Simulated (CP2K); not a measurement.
# F 1s spectrum of carbonyl fluoride

The F K edge of one free molecule of carbonyl fluoride (COF₂), computed by linear-response time-dependent DFT in CP2K (PBE with 45 % exact exchange, aug-cc-pVTZ basis) at a relaxed geometry; the core level is corrected by the GW2X method. Each line is drawn as a Gaussian of 0.5 eV full width. The dashed line marks the ionisation threshold.

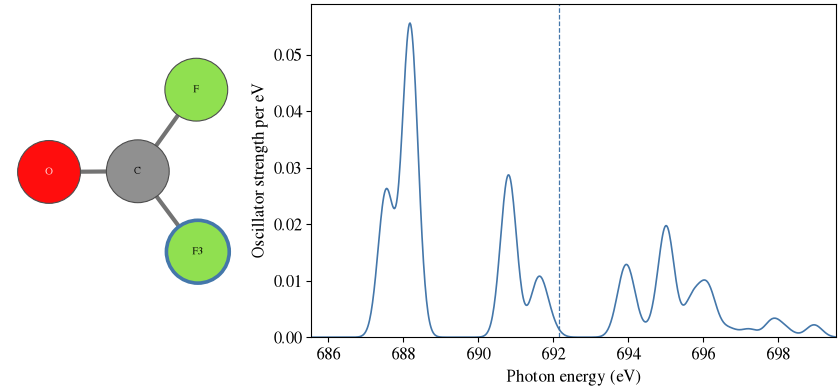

The first maximum lies at 687.6 eV, 4.6 eV below the threshold at 692.2 eV. F3 stands for two atoms with the same bonds; the curves are for one atom. Vibrations and relativity are left out; lines and thresholds can be off by up to about 3 eV. Lines above the threshold stand for a continuum and depend on the basis set.

Cost of the run (CP2K, core-level spectrum, PBEh(45%), all-electron, CF2O, 4 atoms, basis aug-cc-pVTZ): 23 s of wall time on 2 threads of Arm Neoverse V1, shared host.
